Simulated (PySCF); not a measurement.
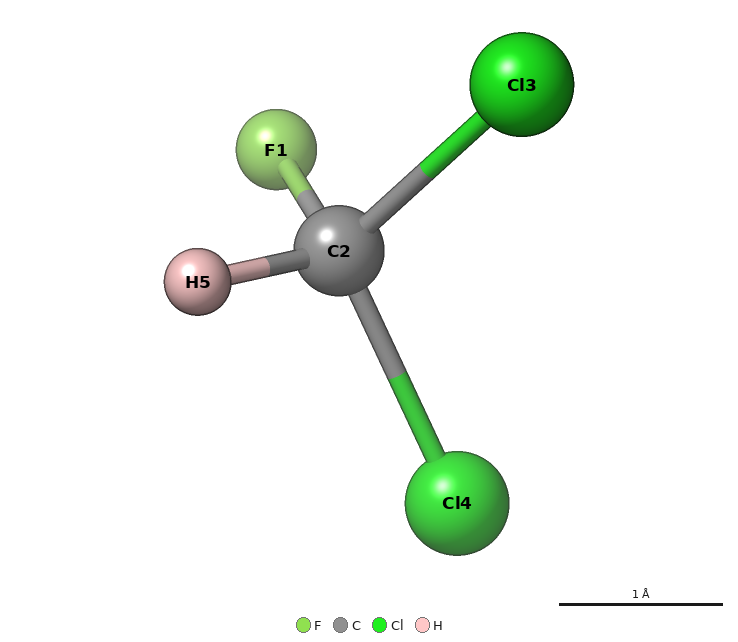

Orthographic view. Distant atoms are faded towards the background colour. The geometry was computed by an optimisation with PBE0-D3(BJ)/def2-SVP. No frequency run is at hand to confirm it as a minimum.

Write a Z-matrix (Å, degrees) in the order of the atom numbers, with these reference atoms: 2 to 1; 3 to 2, 1; 4 to 2, 1, 3; 5 to 2, 1, 4.

```
F  
C    1   1.333
Cl   2   1.766   1   109.7
Cl   2   1.766   1   109.7   3  -122.7
H    2   1.098   1   109.9   4  -118.6
```

The PBE0-D3(BJ)/def2-SVP geometry optimisation behind this (5 atoms in its input) took 9.6 s (wall time) on one thread (processor not recorded).
